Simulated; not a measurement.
# CH5As: rigid torsion scan, by script

A script is to give a rigid torsion scan; the system is CH5As.

Computed with the Python package of the program. The levels of theory stand in the script.

### Step 1. The structure

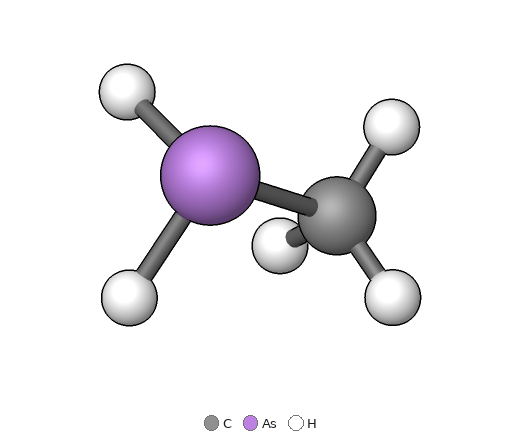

The starting structure, viewed from a chosen angle; carbon grey, arsenic purple, hydrogen white.

The script holds or builds the structure itself.

### Step 2. Script

The input, ch5as_torsion.py:

```python
"""Rigid torsion scan of CH5As."""

import dft as az
from ase import Atoms


def main() -> None:
    atoms = Atoms(["C", "As", "H", "H", "H", "H", "H"], positions=[
        (-0.0136, -0.7793, -0.2234),
        (0.7436, 0.8114, 0.6704),
        (-0.2983, -1.5308, 0.4943),
        (0.7115, -1.1071, -1.0098),
        (-1.011, -0.4364, -0.7363),
        (-0.6142, 1.2344, 1.325),
        (0.5432, 1.7398, -0.5658),
    ])

    # start the scan from a relaxed geometry
    first = az.Crystal.molecule_from_ase(atoms).calculation()
    first = first.basis(gaussian="def2-TZVP").functional("pbe0")
    first = first.relax(force_tolerance=0.02, max_steps=80)
    atoms.positions = first.run(threads=1, backend="cpu").report["positions_ang"]

    start = atoms.get_dihedral(2, 0, 1, 5)
    energies = {}
    for turn in range(0, 360, 40):
        turned = atoms.copy()
        turned.set_dihedral(2, 0, 1, 5, start + turn, indices=[1, 5, 6])
        calc = (
            az.Crystal.molecule_from_ase(turned).calculation()
            .basis(gaussian="def2-TZVP")
            .correlation("mp2", electrons="valence")  # correlation on top of the mean field
        )
        energies[round((start + turn) % 360)] = calc.run(threads=1, backend="cpu").report["free_energy_ev"]
    floor = min(energies.values())
    print("dihedral H2-C0-As1-H5 (deg)   E - E(min) (kJ/mol)")
    for angle, e in sorted(energies.items()):
        print(f"{angle:8d} {96.485332 * (e - floor):14.3f}  " + "#" * int(30 * (e - floor) / max(max(energies.values()) - floor, 1e-9)))


if __name__ == "__main__":
    main()
```

### Step 3. The input behind the calls

The engine receives this input (first run):

```yaml
crystal:
  periodic: [false, false, false]
  atoms:
    - { symbol: C, position_ang: [-0.0136, -0.7793, -0.2234] }
    - { symbol: As, position_ang: [0.7436, 0.8114, 0.6704] }
    - { symbol: H, position_ang: [-0.2983, -1.5308, 0.4943] }
    - { symbol: H, position_ang: [0.7115, -1.1071, -1.0098] }
    - { symbol: H, position_ang: [-1.011, -0.4364, -0.7363] }
    - { symbol: H, position_ang: [-0.6142, 1.2344, 1.325] }
    - { symbol: H, position_ang: [0.5432, 1.7398, -0.5658] }
basis:
  gaussian:
    orbitals: def2-TZVP
hamiltonian:
  xc: pbe0
relax:
  f_tol: 0.02
  max_steps: 80
```

### Step 4. The run

The run is started by

```sh
$ python ch5as_torsion.py
```

Log:

```text
dihedral H2-C0-As1-H5 (deg)   E - E(min) (kJ/mol)
       5          5.812  ############################
      45          1.565  #######
      85          5.997  #############################
     125          6.014  ##############################
     165          1.569  #######
     205          5.802  ############################
     245          4.871  ########################
     285          0.000
     325          4.854  ########################
```

Wall time 30 s (1 thread of Arm Neoverse V1, shared host); peak memory 0.26 GiB.

### Step 5. How the relaxation of run 0 went

The steps of the relaxation:

```csv
step,energy from step 1 (eV),largest force component (eV/Å)
1,0.0000,1.9366
2,-0.1739,0.7103
3,-0.1929,0.1745
4,-0.1953,0.0106
```

Step 1 is the start.

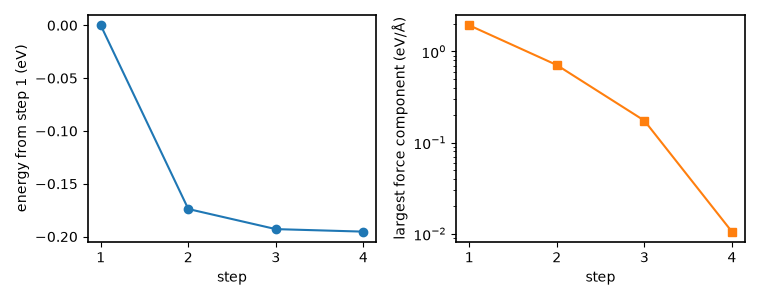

Energy and largest force along the relaxation.

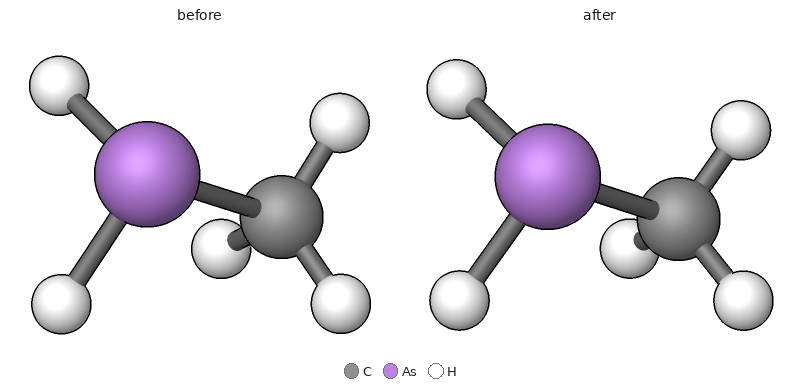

The structure before (left) and after (right) the relaxation, drawn at the same scale.

Before: Bond lengths: C1–As2 1.975 Å, C1–H3 1.077 Å, C1–H4 1.119 Å, C1–H5 1.173 Å, As2–H6 1.566 Å, As2–H7 1.559 Å. Angles: C1–As2–H6 94.3°, C1–As2–H7 94.1°, H6–As2–H7 93.4°, As2–C1–H3 111.2°, As2–C1–H4 107.8°, As2–C1–H5 106.8°, H3–C1–H4 115.8°, H3–C1–H5 105.7°, H4–C1–H5 109.2°.

After: Bond lengths: C1–As2 1.973 Å, C1–H3 1.090 Å, C1–H4 1.090 Å, C1–H5 1.088 Å, As2–H6 1.524 Å, As2–H7 1.524 Å. Angles: C1–As2–H6 95.8°, C1–As2–H7 95.8°, H6–As2–H7 92.0°, As2–C1–H3 108.4°, As2–C1–H4 108.4°, As2–C1–H5 112.4°, H3–C1–H4 108.4°, H3–C1–H5 109.5°, H4–C1–H5 109.5°.

Run 0 is this relaxation; the runs after it count from 1.

### Step 6. The runs side by side

The 9 runs, in the order started:

```
run  turn (°)  energy from run 1 (eV)  iterations in all  CPU time (s)
  1         0                  0.0000                 14           1.6
  2        40                  0.0503                 14           1.5
  3        80                  0.0602                 14           1.5
  4       120                  0.0162                 14           1.5
  5       160                  0.0622                 14           1.5
  6       200                  0.0623                 14           1.5
  7       240                  0.0163                 14           1.6
  8       280                  0.0601                 14           1.5
  9       320                  0.0505                 14           1.5
```

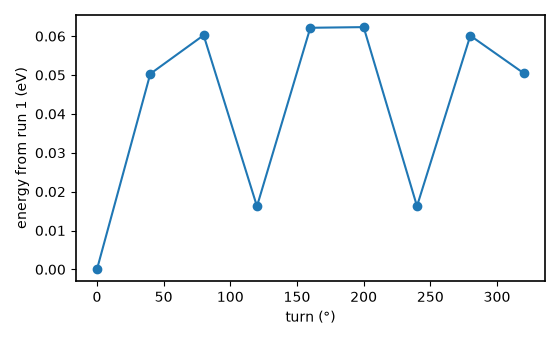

Energy against turn; lines join the points.

### Step 7. Outcome

| quantity | value |
| --- | --- |
| runs compared | 9 |
| range of energy | 0.062 eV |
| lowest point, turn (°) | 0 |

In words: The lowest point lies at a turn of 0°, the highest 0.062 eV (6.0 kJ/mol) above it at 200°. The grid can miss the true lowest and highest points, and the rest of the molecule is held rigid. Run 0: After 3 moves the largest shift is 0.082 Å, of atom 5 (H). What to keep in mind:
- The scan is rigid and the energies are electronic, in a modest basis. With rigid groups the curve can differ much from the relaxed path, the start wasn't checked as a minimum of this torsion, and equivalent turns needn't return to the same energy.
- The start is relaxed with a density functional and scanned with the wavefunction method, so it isn't exactly that method's minimum.
